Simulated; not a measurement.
**CHFGeNa (charge +1): density, localisation and related maps**

Input file:

```
crystal:
  periodic: [false, false, false]
  atoms:
    - {symbol: C, position_ang: [-3.104605, -0.781252, 2.581658]}
    - {symbol: F, position_ang: [-4.281549, -0.057256, 2.517836]}
    - {symbol: Ge, position_ang: [-1.746414, -0.657703, 3.824788]}
    - {symbol: Na, position_ang: [-5.418977, -1.733121, 3.433649]}
    - {symbol: H, position_ang: [-2.964607, -1.377302, 1.662497]}
basis:
  gaussian: {orbitals: def2-TZVPD}
total_charge: 1
hamiltonian: {xc: pbe0}
output: {forces: true, orbitals: {seedname: orbitals}}
```

Run with:

```sh
dft run input.yaml --threads 1 --pin off --max-ram 2610MiB --events-out events.jsonl --progress --plain --runs-dir runs
```

Geometry: PBE0-D3(BJ)/def2-SVP.

The calculation used isolated molecule in a Gaussian basis; Kohn-Sham density functional theory, functional PBE0.

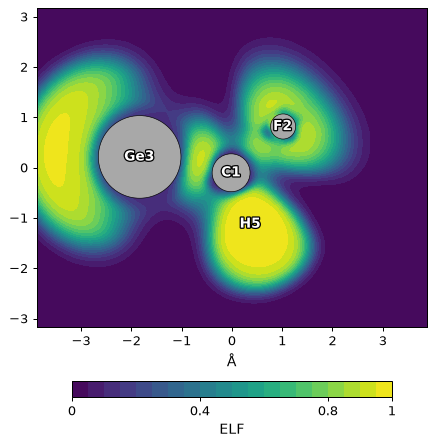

Figure 1. ELF on the plane of atoms F2, C1 and Ge3. Grey discs cover the atomic cores.

**What does the map show?**

- Atoms in the plane: C, F, Ge and H.
- C–F (1.38 Å): the ELF peaks at about 0.85 between the atoms (a shared but strongly polarised pair).
- C–Ge (1.85 Å): the ELF peaks at about 0.90 in the valence shell of C, 0.7 Å from its nucleus, and is about 0.55 at the midpoint.
- C–H (1.10 Å): the ELF climbs to about 1 towards the hydrogen, as it does in any bond to H; an ordinary covalent bond to hydrogen.

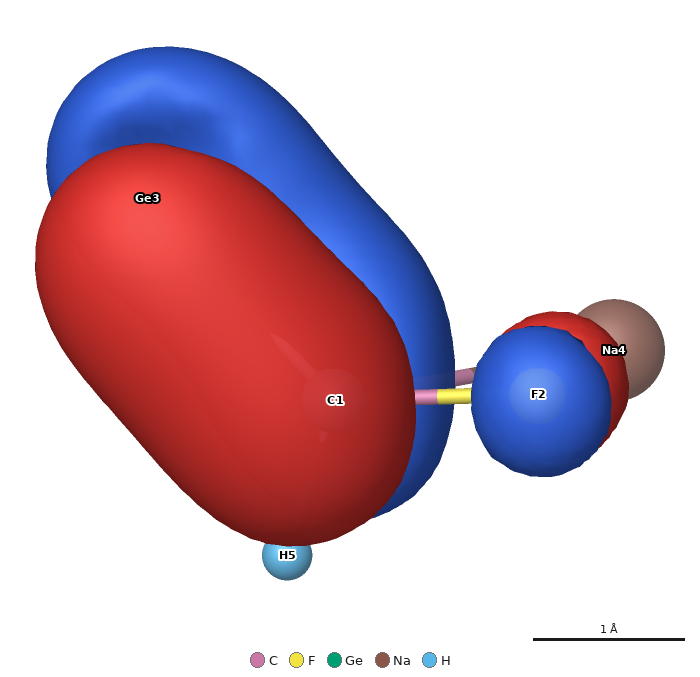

Figure 2. The HOMO at ±0.15 Å⁻³ᐟ² (blue and red are the two phases), seen at a tilt.

**Describe this orbital and give its energy.**

Its weight (Hirshfeld) is mainly on C1 (about 45 %), Ge3 (about 40 %) and F2 (about 10 %); π-bonding across C1–Ge3. Its energy is −10.76 eV.

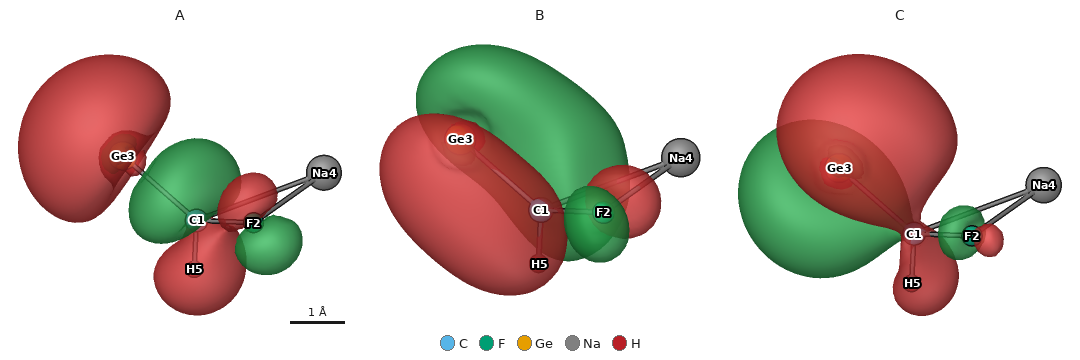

Figure 3. Three frontier orbitals at ±0.08 Å⁻³ᐟ² (green and red are the two phases), in no order.

**Order the three orbitals by energy and name them.**

A is the HOMO−1 (−12.22 eV). By Hirshfeld shares it lies mainly on Ge3 (about 60 %), C1 (about 25 %) and F2 (about 10 %). B is the HOMO (−10.76 eV). It lies mainly on C1 (about 45 %), Ge3 (about 40 %) and F2 (about 10 %); π-bonding across C1–Ge3. C is the LUMO (−7.35 eV). By Hirshfeld shares it lies mainly on Ge3 (about 80 %) and C1 (about 10 %).

**What is the HOMO–LUMO gap?**

3.41 eV between the orbital energies.

Time and hardware: the run behind this (5 atoms in its input) took 11 s (wall time) on one thread of Arm Neoverse V1. The host was shared, so the time is rough. The program was a development build.
